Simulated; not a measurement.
## Electronic structure of BCl2HO in real space

The calculation's input:

```
crystal:
  periodic: [false, false, false]
  atoms:
    - { symbol: B, position_ang: [0.0, 0.0, 0.0] }
    - { symbol: Cl, position_ang: [0.0, 0.0, 1.86] }
    - { symbol: O, position_ang: [1.2211, 0.0, -0.705] }
    - { symbol: H, position_ang: [1.5209, -0.9519, -0.8599] }
    - { symbol: Cl, position_ang: [-1.6108, 0.0, -0.93] }
basis:
  gaussian: { orbitals: def2-SVP }
hamiltonian:
  xc: r2scan
relax:
  f_tol: 0.02
  max_steps: 40
output:
  orbitals: {}
```

Run with:

```sh
dft run input.yaml --threads 1 --pin off --max-ram 2048MiB --backend cpu --events-out ev --progress --plain --runs-dir out
```

The fields are those of the run's last geometry, not of the input's.

These are results of RKS r2SCAN/def2-SVP, not measurements.

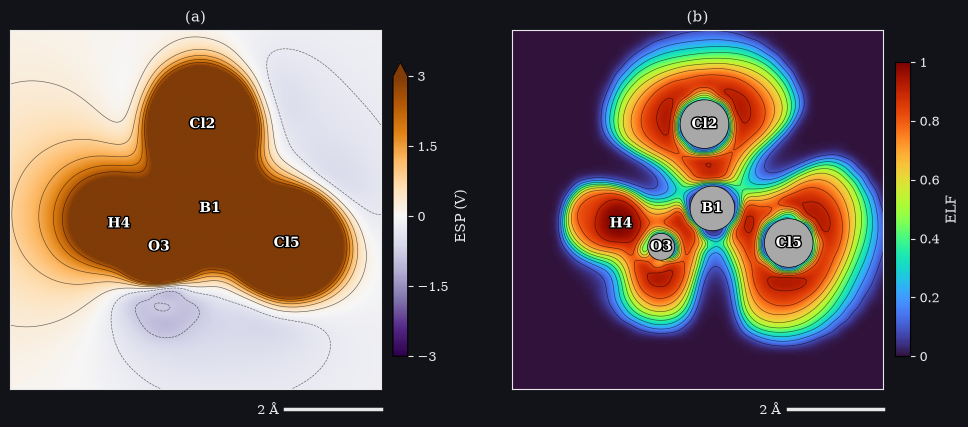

Figure 1. (a) electrostatic potential; (b) ELF on the molecular plane. Grey discs cover the atomic cores in the ELF map.

Q: Read the bonding off the picture.

A: The section cuts through B, Cl, O and H sites. B–O (1.34 Å): the ELF peaks at about 0.90 between the atoms (a polar covalent bond). B–Cl (1.75 Å): the ELF peaks at about 0.90 between the atoms, as expected for a polar covalent bond. O–H (0.97 Å): the ELF climbs to about 1 towards the hydrogen, as it does in any bond to H; a covalent bond by its length. The ELF also peaks beside Cl5, O3 and Cl2, away from the bonds: lone-pair regions. In this plane, outside the dense part of the molecule, the potential is most negative (−1.0 V) near O3.

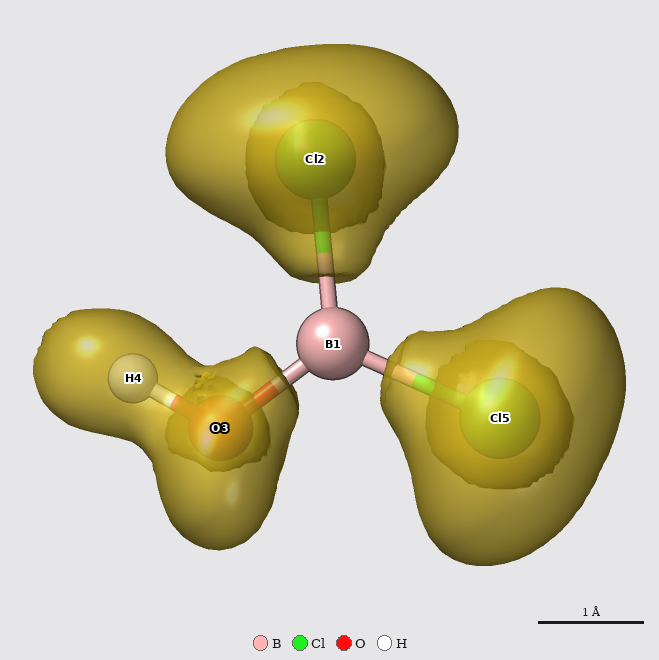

Figure 2. Isosurface of the ELF at 0.75 (yellow), seen across its widest extent. Core shells and regions of very low density are left out.

Q: Describe the localisation domains.

A: At this value the surface marks out two regions on Cl in which the atom's valence shell and bonds are merged and one joined region spread over several atoms (H, O), in which their bonds and any lone pairs are merged.

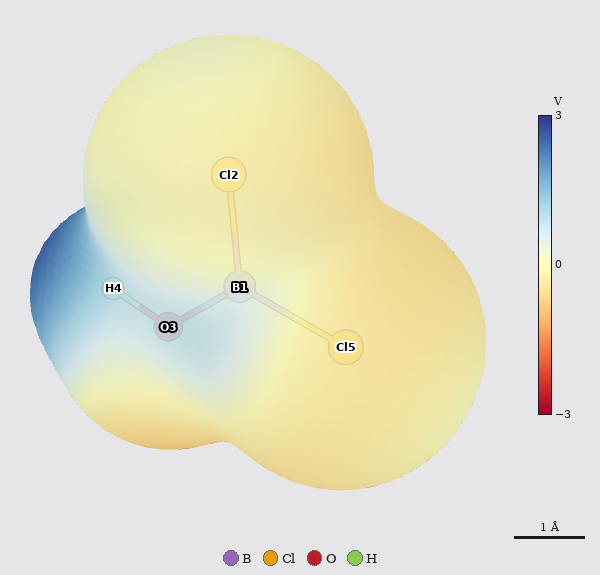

Figure 3. The molecular electrostatic potential painted on the density surface at 0.001 e/bohr³, seen at a tilt; red is negative and blue positive.

Q: Where is the surface potential most negative and most positive?

A: The most negative region (about −0.9 V, or −21 kcal/mol for a unit charge) lies over O3, the most positive (about +2.5 V, or +58 kcal/mol for a unit charge) over H4.

Timing: the r2SCAN/def2-SVP relaxation behind this (5 atoms in its input) took 36 s of wall time on one thread of Arm Neoverse V2, with a peak memory of 0.14 GiB. The host was shared with other jobs. The program was a development build.
